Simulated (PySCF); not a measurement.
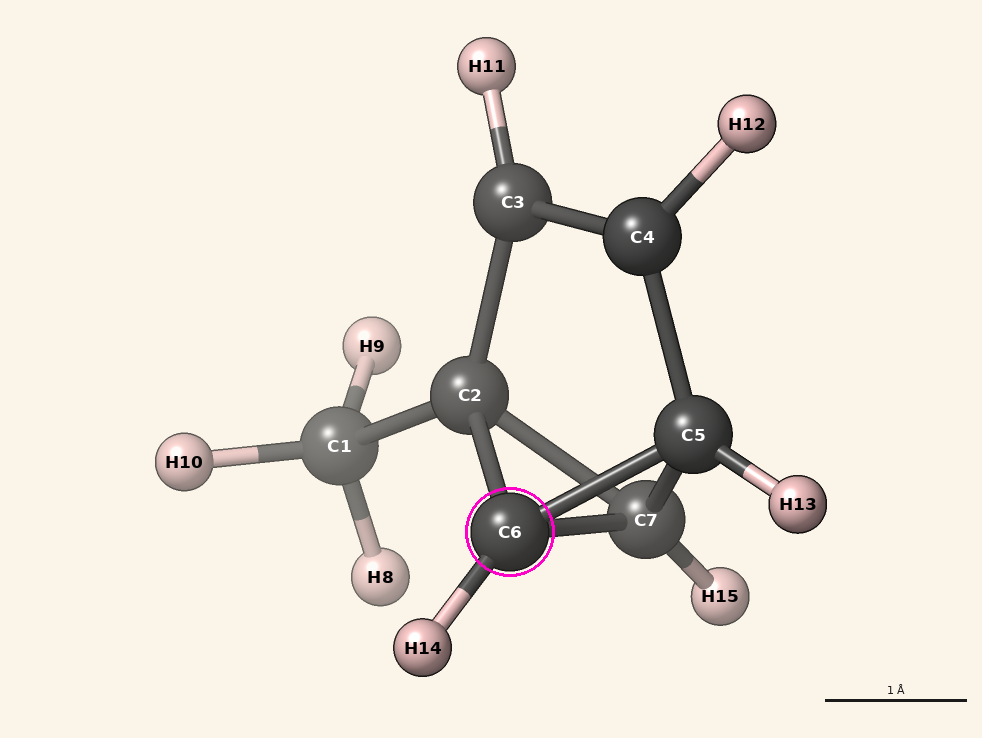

Orthographic view. Distant atoms are faded towards the background colour. Geometry: a frame of a GFN2-xTB molecular-dynamics simulation, not a minimum.

> Which atoms are bonded to the circled atom?

The circled atom is C6; it is bonded to C2, C5, C7, H14.

> Of C2 and C6, which is nearer the viewer?

C6; the bond to C2 points away from the viewer, so it looks shorter than its 1.56 Å.

> What is the shortest path along bonds from the circled atom to H9?

C6–C2–C1–H9, 3 bonds; through space the two are 3.62 Å apart.

Cost: the PBE0/pcSseg-1 NMR shielding run behind this (15 atoms in its input) took 57 s of wall time on one thread (processor not recorded).
